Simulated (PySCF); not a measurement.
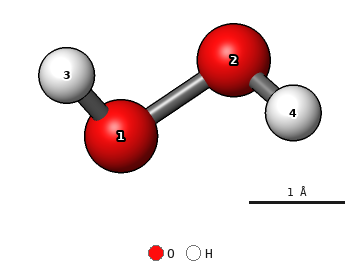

*The input geometry (ball-and-stick view, seen on its broad side; atoms are numbered from 1 in the order of the input).*

# Geometry relaxation, with input and output: H2O2 (charge +1)

H2O2, charge +1, multiplicity 2, computed with PBE/6-31G*, UKS (PySCF 2.14.0).

The atoms were displaced at random from an optimised geometry. The geometry is that of the parent species in another charge or spin state. Figures and captions count atoms from 1; the log counts them from 0 in places.

## Output
```
[file] SyntaxWarning: invalid escape sequence '\W'
  S = {(paw_set(r)[0], bool(re.search(r"spin_orbit\W+true|paw_fr", str((r.get("files") or {}).get("input") or "")) or re.search("(?i)spin.orbit\W+(value\W+)?(true|yes)|value\W+spin-orbit", json.dumps(r.get("inputs"), default=str)))) for r in records}

#|     Arguments passed to driver run_optimizer():      |#
customengine              <pyscf.geomopt.geometric_solver.PySCFEngine object>
maxiter                   80
----------------------------------------------------------
Custom engine selected.
Bonds will be generated from interatomic distances less than 1.20 times sum of covalent radii
12 internal coordinates being used (instead of 12 Cartesians)
Internal coordinate system (atoms numbered from 1):
Distance 1-2
Distance 1-3
Distance 2-4
Angle 2-1-3
Angle 1-2-4
Dihedral 3-1-2-4
Translation-X 1-4
Translation-Y 1-4
Translation-Z 1-4
Rotation-A 1-4
Rotation-B 1-4
Rotation-C 1-4
<class 'geometric.internal.Distance'> : 3
<class 'geometric.internal.Angle'> : 2
<class 'geometric.internal.Dihedral'> : 1
<class 'geometric.internal.TranslationX'> : 1
<class 'geometric.internal.TranslationY'> : 1
<class 'geometric.internal.TranslationZ'> : 1
<class 'geometric.internal.RotationA'> : 1
<class 'geometric.internal.RotationB'> : 1
<class 'geometric.internal.RotationC'> : 1
> ===== Optimization Info: ====
> Job type: Energy minimization
> Maximum number of optimization cycles: 80
> Initial / maximum trust radius (Angstrom): 0.100 / 0.300
> Convergence Criteria:
> Will converge when all 5 criteria are reached:
>  |Delta-E| < 1.00e-06
>  RMS-Grad  < 3.00e-04
>  Max-Grad  < 4.50e-04
>  RMS-Disp  < 1.20e-03
>  Max-Disp  < 1.80e-03
> === End Optimization Info ===

Geometry optimization cycle 1
Cartesian coordinates (Angstrom)
 Atom        New coordinates             dX        dY        dZ
   O  -0.510339  -0.598053   0.006081    0.000000  0.000000  0.000000
   O   0.054328   0.705255   0.198562    0.000000  0.000000  0.000000
   H   0.195898  -1.144219   0.479668    0.000000  0.000000 -0.000000
   H   0.259425   0.944167  -0.740875    0.000000 -0.000000  0.000000

WARN: Mole.unit (angstrom) is changed to Bohr

WARN: HOMO -0.327686404230782 >= LUMO -0.32768640423078

converged SCF energy = -150.980365002848  <S^2> = 0.75135407  2S+1 = 2.0013536
--------------- SecondOrderUKS_Scanner gradients ---------------
         x                y                z
0 O    -0.0282924173    -0.0392678643     0.0150690816
1 O    -0.0007250285     0.0526241865    -0.0136890237
2 H     0.0118303763     0.0052875459    -0.0222778668
3 H     0.0171871350    -0.0186432966     0.0208983430
----------------------------------------------
cycle 1: E = -150.980365003  dE = -150.98  norm(grad) = 0.0852681
Step    0 : Gradient = 4.263e-02/5.438e-02 (rms/max) Energy = -150.9803650028
Hessian Eigenvalues: 2.30000e-02 5.00000e-02 5.00000e-02 ... 4.05109e-01 4.58689e-01 4.93430e-01

Geometry optimization cycle 2
Cartesian coordinates (Angstrom)
 Atom        New coordinates             dX        dY        dZ
   O  -0.431813  -0.597823  -0.049962    0.078526  0.000230 -0.056043
   O   0.130186   0.655102   0.180507    0.075858 -0.050153 -0.018055
   H   0.123243  -1.182200   0.567767   -0.072655 -0.037981  0.088099
   H   0.177696   1.032062  -0.754884   -0.081729  0.087895 -0.014009
converged SCF energy = -150.999941732375  <S^2> = 0.75146778  2S+1 = 2.0014672
--------------- SecondOrderUKS_Scanner gradients ---------------
         x                y                z
0 O    -0.0243000730    -0.0268109620     0.0067159008
1 O    -0.0019403356     0.0371097696     0.0032657300
2 H     0.0115923903    -0.0016097588    -0.0116789804
3 H     0.0146481747    -0.0086887943     0.0016970350
----------------------------------------------
cycle 2: E = -150.999941732  dE = -0.0195767  norm(grad) = 0.0575526
Step    1 : Displace = 1.084e-01/1.208e-01 (rms/max) Trust = 1.000e-01 (=) Grad = 2.878e-02/3.730e-02 (rms/max) E (change) = -150.9999417324 (-1.958e-02) Quality = 0.990
Hessian Eigenvalues: 3.73977e-02 5.00000e-02 5.00000e-02 ... 2.69743e-01 4.60126e-01 5.03688e-01

Geometry optimization cycle 3
Cartesian coordinates (Angstrom)
 Atom        New coordinates             dX        dY        dZ
   O  -0.310137  -0.589995  -0.124720    0.121676  0.007828 -0.074758
   O   0.237520   0.568398   0.137701    0.107334 -0.086704 -0.042806
   H   0.016268  -1.158214   0.650089   -0.106974  0.023987  0.082322
   H   0.055651   1.086948  -0.719609   -0.122045  0.054886  0.035275
converged SCF energy = -151.011983216767  <S^2> = 0.7515957  2S+1 = 2.0015951
--------------- SecondOrderUKS_Scanner gradients ---------------
         x                y                z
0 O     0.0031354576     0.0259191354    -0.0011717931
1 O    -0.0100972979    -0.0245401695     0.0073617720
2 H     0.0062394966     0.0022557834     0.0003011608
3 H     0.0007214371    -0.0036340219    -0.0064925138
----------------------------------------------
cycle 3: E = -151.011983217  dE = -0.0120415  norm(grad) = 0.0392602
Step    2 : Displace = 1.408e-01/1.442e-01 (rms/max) Trust = 1.414e-01 (+) Grad = 1.963e-02/2.754e-02 (rms/max) E (change) = -151.0119832168 (-1.204e-02) Quality = 0.806
Hessian Eigenvalues: 4.01669e-02 5.00000e-02 5.00000e-02 ... 3.82666e-01 4.60330e-01 5.08399e-01

Geometry optimization cycle 4
Cartesian coordinates (Angstrom)
 Atom        New coordinates             dX        dY        dZ
   O  -0.270621  -0.627635  -0.134065    0.039517 -0.037640 -0.009345
   O   0.283594   0.574222   0.095057    0.046074  0.005824 -0.042644
   H  -0.031935  -1.174685   0.682385   -0.048203 -0.016471  0.032295
   H   0.018300   1.135209  -0.699844   -0.037351  0.048260  0.019765
converged SCF energy = -151.013142450664  <S^2> = 0.75160347  2S+1 = 2.0016028
--------------- SecondOrderUKS_Scanner gradients ---------------
         x                y                z
0 O     0.0012206308    -0.0102341467     0.0069384662
1 O    -0.0007578988     0.0104435605    -0.0096949772
2 H    -0.0032843120    -0.0025928446    -0.0024759036
3 H     0.0028219029     0.0023827319     0.0052333789
----------------------------------------------
cycle 4: E = -151.013142451  dE = -0.00115923  norm(grad) = 0.020559
Step    3 : Displace = 6.073e-02/6.213e-02 (rms/max) Trust = 2.000e-01 (+) Grad = 1.028e-02/1.427e-02 (rms/max) E (change) = -151.0131424507 (-1.159e-03) Quality = 0.508
Hessian Eigenvalues: 4.00679e-02 5.00000e-02 5.00000e-02 ... 4.60098e-01 4.89652e-01 5.26611e-01

Geometry optimization cycle 5
Cartesian coordinates (Angstrom)
 Atom        New coordinates             dX        dY        dZ
   O  -0.277019  -0.618353  -0.141544   -0.006398  0.009282 -0.007479
   O   0.280658   0.570882   0.110675   -0.002936 -0.003339  0.015617
   H  -0.023319  -1.160028   0.675722    0.008615  0.014657 -0.006663
   H   0.019013   1.114627  -0.701347    0.000713 -0.020582 -0.001503
converged SCF energy = -151.013540190909  <S^2> = 0.75160601  2S+1 = 2.0016054
--------------- SecondOrderUKS_Scanner gradients ---------------
         x                y                z
0 O    -0.0010540527    -0.0018920225    -0.0012047283
1 O     0.0012501976     0.0022080051     0.0003612529
2 H     0.0000180654     0.0007864109     0.0000327605
3 H    -0.0002141063    -0.0011025389     0.0008110004
----------------------------------------------
cycle 5: E = -151.013540191  dE = -0.00039774  norm(grad) = 0.00390512
Step    4 : Displace = 1.728e-02/1.993e-02 (rms/max) Trust = 2.000e-01 (=) Grad = 1.953e-03/2.563e-03 (rms/max) E (change) = -151.0135401909 (-3.977e-04) Quality = 0.952
Hessian Eigenvalues: 3.87067e-02 5.00000e-02 5.00000e-02 ... 4.43393e-01 4.61282e-01 5.23248e-01

Geometry optimization cycle 6
Cartesian coordinates (Angstrom)
 Atom        New coordinates             dX        dY        dZ
   O  -0.278013  -0.616331  -0.138180   -0.000994  0.002022  0.003364
   O   0.276285   0.570614   0.110983   -0.004372 -0.000268  0.000308
   H  -0.021471  -1.164042   0.674946    0.001848 -0.004013 -0.000776
   H   0.022527   1.116893  -0.704257    0.003513  0.002266 -0.002910
converged SCF energy = -151.013554557198  <S^2> = 0.75160759  2S+1 = 2.0016069
--------------- SecondOrderUKS_Scanner gradients ---------------
         x                y                z
0 O     0.0003311479     0.0007986906     0.0002885302
1 O    -0.0004090497    -0.0007816041    -0.0000499792
2 H     0.0000339326    -0.0002077147    -0.0000006075
3 H     0.0000439352     0.0001906862    -0.0002380415
----------------------------------------------
cycle 6: E = -151.013554557  dE = -1.43663e-05  norm(grad) = 0.00132318
Step    5 : Displace = 4.506e-03/4.879e-03 (rms/max) Trust = 2.828e-01 (+) Grad = 6.616e-04/9.115e-04 (rms/max) E (change) = -151.0135545572 (-1.437e-05) Quality = 0.705
Hessian Eigenvalues: 4.10966e-02 4.99999e-02 5.00000e-02 ... 4.59656e-01 4.65193e-01 5.20859e-01

Geometry optimization cycle 7
Cartesian coordinates (Angstrom)
 Atom        New coordinates             dX        dY        dZ
   O  -0.277837  -0.617055  -0.138903    0.000176 -0.000723 -0.000723
   O   0.277447   0.570565   0.110616    0.001162 -0.000050 -0.000367
   H  -0.021963  -1.163184   0.675304   -0.000492  0.000857  0.000358
   H   0.021682   1.116806  -0.703521   -0.000845 -0.000086  0.000735
converged SCF energy = -151.013556027813  <S^2> = 0.75160733  2S+1 = 2.0016067
--------------- SecondOrderUKS_Scanner gradients ---------------
         x                y                z
0 O    -0.0000061448    -0.0000147177     0.0000025607
1 O    -0.0000083495     0.0000091699    -0.0000226083
2 H     0.0000030524     0.0000060369     0.0000001686
3 H     0.0000114402    -0.0000004895     0.0000198781
----------------------------------------------
cycle 7: E = -151.013556028  dE = -1.47061e-06  norm(grad) = 3.87028e-05
Step    6 : Displace = 1.096e-03/1.211e-03 (rms/max) Trust = 2.828e-01 (=) Grad = 1.935e-05/2.579e-05 (rms/max) E (change) = -151.0135560278 (-1.471e-06) Quality = 0.992
Hessian Eigenvalues: 4.09138e-02 4.99995e-02 5.00000e-02 ... 4.60057e-01 4.72270e-01 5.20053e-01

Geometry optimization cycle 8
Cartesian coordinates (Angstrom)
 Atom        New coordinates             dX        dY        dZ
   O  -0.277743  -0.617028  -0.138915    0.000095  0.000026 -0.000012
   O   0.277426   0.570624   0.110674   -0.000022  0.000059  0.000058
   H  -0.021991  -1.163220   0.675291   -0.000028 -0.000035 -0.000013
   H   0.021637   1.116756  -0.703554   -0.000045 -0.000050 -0.000033
converged SCF energy = -151.013556029665  <S^2> = 0.75160734  2S+1 = 2.0016067
--------------- SecondOrderUKS_Scanner gradients ---------------
         x                y                z
0 O     0.0000017618     0.0000030342     0.0000021625
1 O     0.0000015604     0.0000056095    -0.0000019858
2 H    -0.0000024936    -0.0000028185    -0.0000023033
3 H    -0.0000008280    -0.0000058252     0.0000021273
----------------------------------------------
cycle 8: E = -151.01355603  dE = -1.85219e-09  norm(grad) = 1.0651e-05
```

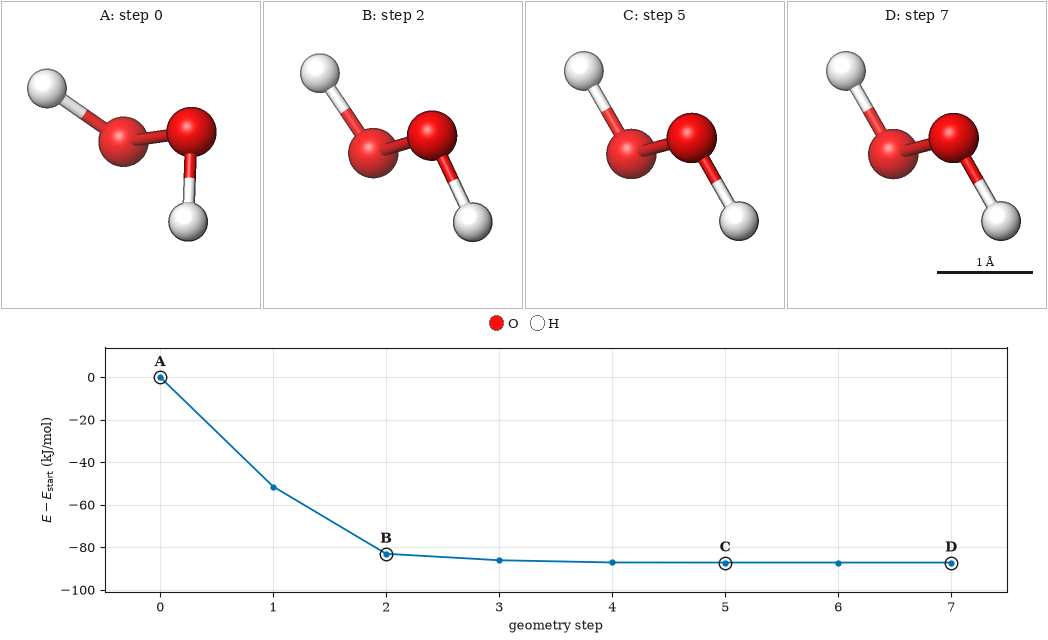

*Frames of the relaxation (ball-and-stick view, seen at a tilt) above the curves, on which the letters mark them (steps are counted from 0).*

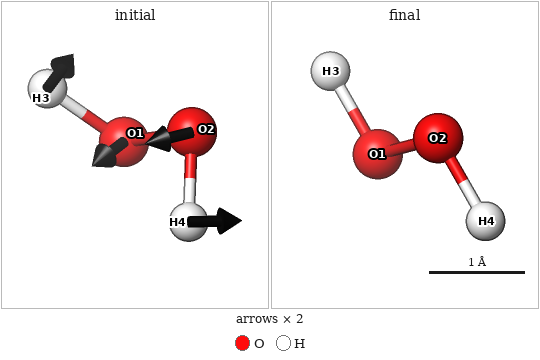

*Before (left) and after (right) the relaxation, at one scale (ball-and-stick view, seen at a tilt). The black arrows give the displacements, magnified 2 times.*

Over 7 geometry steps the energy falls by 87.1 kJ/mol. The largest force component goes from 2.7 to 0.0003 eV/Å. The largest moves after the best rigid fit, 0.30 Å, are those of H3 and H4. Largest moves by element: H 0.30 Å, O 0.28 Å. Among the contacts that change: O1–O2 1.433 → 1.335 Å, O2–H4 0.991 → 1.013 Å. Among the angles that change: O2–O1–H3 98.8° → 103.0°, O1–O2–H4 100.0° → 103.0°. (Atoms are counted from 1 in the order of the input.)

```
Step    7 : Displace = 6.109e-05/6.536e-05 (rms/max) Trust = 3.000e-01 (+) Grad = 5.325e-06/6.257e-06 (rms/max) E (change) = -151.0135560297 (-1.852e-09) Quality = 0.647
Hessian Eigenvalues: 4.09138e-02 4.99995e-02 5.00000e-02 ... 4.60057e-01 4.72270e-01 5.20053e-01
Converged! =D

converged: True
O          -0.27774288       -0.61702814       -0.13891501
O           0.27742562        0.57062392        0.11067393
H          -0.02199116       -1.16321952        0.67529090
H           0.02163724        1.11675609       -0.70355429

WARN: HOMO -0.290549168580291 >= LUMO -0.29054916858029

converged SCF energy = -151.01355602967  <S^2> = 0.75160734  2S+1 = 2.0016067
Final energy -151.01355602966967
frequencies (1/cm) [ 842.6 1171.9 1294.9 1579.  3275.6 3289.7]
temperature 298.1500 [K]
pressure 101325.00 [Pa]
Rotational constants [GHz] 290.29531 31.41830 28.35001
Symmetry number 2
Zero-point energy (ZPE) 0.02609 [Eh]   68508.135 [J/mol]
                           tot       elec      trans        rot        vib
Entropy [J/mol/K]       228.161      5.763    152.731     68.588      1.080
Cv [J/mol/K]             29.188      0.000     12.472     12.472      4.244
Cp [J/mol/K]             37.502      0.000     20.786     12.472      4.244
Internal energy [J/mol]                      3718.434   3718.434  68772.489
Internal energy [Eh]   -150.98453  -151.01356
Enthalpy [J/mol]                             6197.391   3718.434  68772.489
Enthalpy [Eh]          -150.98359
Gibbs free energy [J/mol]                  -39339.247 -16731.026  68450.557
Gibbs free energy [Eh] -151.00950
```

## Trajectory as extended XYZ (Å, eV, eV/Å), 8 frames, from step=0 to step=7
```
4
Properties=species:S:1:pos:R:3:forces:R:3 step=0 energy=-4108.38503
O    -0.5103   -0.5981    0.0061    1.4549   2.0192  -0.7749
O     0.0543    0.7053    0.1986    0.0373  -2.7060   0.7039
H     0.1959   -1.1442    0.4797   -0.6083  -0.2719   1.1456
H     0.2594    0.9442   -0.7409   -0.8838   0.9587  -1.0746
4
Properties=species:S:1:pos:R:3:forces:R:3 step=1 energy=-4108.91774
O    -0.4318   -0.5978   -0.0500    1.2496   1.3787  -0.3453
O     0.1302    0.6551    0.1805    0.0998  -1.9083  -0.1679
H     0.1232   -1.1822    0.5678   -0.5961   0.0828   0.6006
H     0.1777    1.0321   -0.7549   -0.7532   0.4468  -0.0873
4
Properties=species:S:1:pos:R:3:forces:R:3 step=2 energy=-4109.24540
O    -0.3101   -0.5900   -0.1247   -0.1612  -1.3328   0.0603
O     0.2375    0.5684    0.1377    0.5192   1.2619  -0.3786
H     0.0163   -1.1582    0.6501   -0.3208  -0.1160  -0.0155
H     0.0557    1.0869   -0.7196   -0.0371   0.1869   0.3339
4
Properties=species:S:1:pos:R:3:forces:R:3 step=3 energy=-4109.27695
O    -0.2706   -0.6276   -0.1341   -0.0628   0.5263  -0.3568
O     0.2836    0.5742    0.0951    0.0390  -0.5370   0.4985
H    -0.0319   -1.1747    0.6824    0.1689   0.1333   0.1273
H     0.0183    1.1352   -0.6998   -0.1451  -0.1225  -0.2691
4
Properties=species:S:1:pos:R:3:forces:R:3 step=4 energy=-4109.28777
O    -0.2770   -0.6184   -0.1415    0.0542   0.0973   0.0619
O     0.2807    0.5709    0.1107   -0.0643  -0.1135  -0.0186
H    -0.0233   -1.1600    0.6757   -0.0009  -0.0404  -0.0017
H     0.0190    1.1146   -0.7013    0.0110   0.0567  -0.0417
4
Properties=species:S:1:pos:R:3:forces:R:3 step=5 energy=-4109.28816
O    -0.2780   -0.6163   -0.1382   -0.0170  -0.0411  -0.0148
O     0.2763    0.5706    0.1110    0.0210   0.0402   0.0026
H    -0.0215   -1.1640    0.6749   -0.0017   0.0107   0.0000
H     0.0225    1.1169   -0.7043   -0.0023  -0.0098   0.0122
4
Properties=species:S:1:pos:R:3:forces:R:3 step=6 energy=-4109.28820
O    -0.2778   -0.6171   -0.1389    0.0003   0.0008  -0.0001
O     0.2774    0.5706    0.1106    0.0004  -0.0005   0.0012
H    -0.0220   -1.1632    0.6753   -0.0002  -0.0003   0.0000
H     0.0217    1.1168   -0.7035   -0.0006   0.0000  -0.0010
4
Properties=species:S:1:pos:R:3:forces:R:3 step=7 energy=-4109.28820
O    -0.2777   -0.6170   -0.1389   -0.0001  -0.0002  -0.0001
O     0.2774    0.5706    0.1107   -0.0001  -0.0003   0.0001
H    -0.0220   -1.1632    0.6753    0.0001   0.0001   0.0001
H     0.0216    1.1168   -0.7036    0.0000   0.0003  -0.0001
```

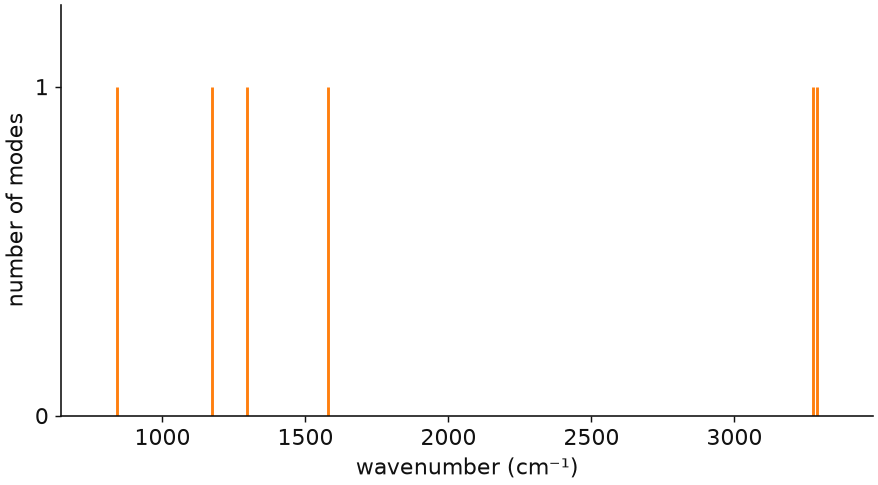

*Harmonic vibrational wavenumbers from the force constants; neighbouring modes closer than 11 cm⁻¹ are counted in one stick.*

6 modes from 843 to 3290 cm⁻¹, none imaginary.

This output came from the following input.

## The input (calc.py)
```python
import numpy
from pyscf import gto, dft, symm
from pyscf.hessian import thermo
from pyscf.geomopt.geometric_solver import kernel as optimise

mol = gto.Mole()
mol.atom = '''
O     -0.510339    -0.598053     0.006081
O      0.054328     0.705255     0.198562
H      0.195898    -1.144219     0.479668
H      0.259425     0.944167    -0.740875
'''
mol.spin = 1
mol.basis = '6-31g*'
mol.charge = 1
mol.verbose = 3
mol.max_memory = 1860
mol.build()

calc0 = dft.UKS(mol)
calc0.xc = 'pbe'
calc0.grids.level = 4
calc0.conv_tol = 1e-10
calc0 = calc0.newton()
converged, mol_eq = optimise(calc0, maxsteps=80)
print('converged:', converged)
print(mol_eq.tostring())

calc0.reset(mol_eq)
mol = mol_eq
calc0.kernel()
etot = calc0.e_tot
print('Final energy', etot)
hess = calc0.Hessian().kernel()
modes = thermo.harmonic_analysis(mol, hess)
print('frequencies (1/cm)', numpy.round(modes['freq_wavenumber'], 1))
symm.geom.TOLERANCE = 1e-3  # for the symmetry number
th = thermo.thermo(calc0, modes['freq_au'], 298.15, 101325)
thermo.dump_thermo(mol, th)
```

Launched with:
```bash
OMP_NUM_THREADS=1 python calc.py
```

## Summary

```tsv
quantity	value
outcome	converged
total energy	−151.013556 hartree
basis functions	32
⟨S²⟩	0.752
zero-point energy	0.026093 hartree
wavenumbers, lowest and highest	843 and 3290 cm⁻¹
hardware	1 thread of Arm Neoverse N1, 112 GiB of memory available, shared host
wall time	79 s
peak memory	0.67 GiB
```

## Remarks

Further notes kept with the run: dipole of an ion depends on the origin.
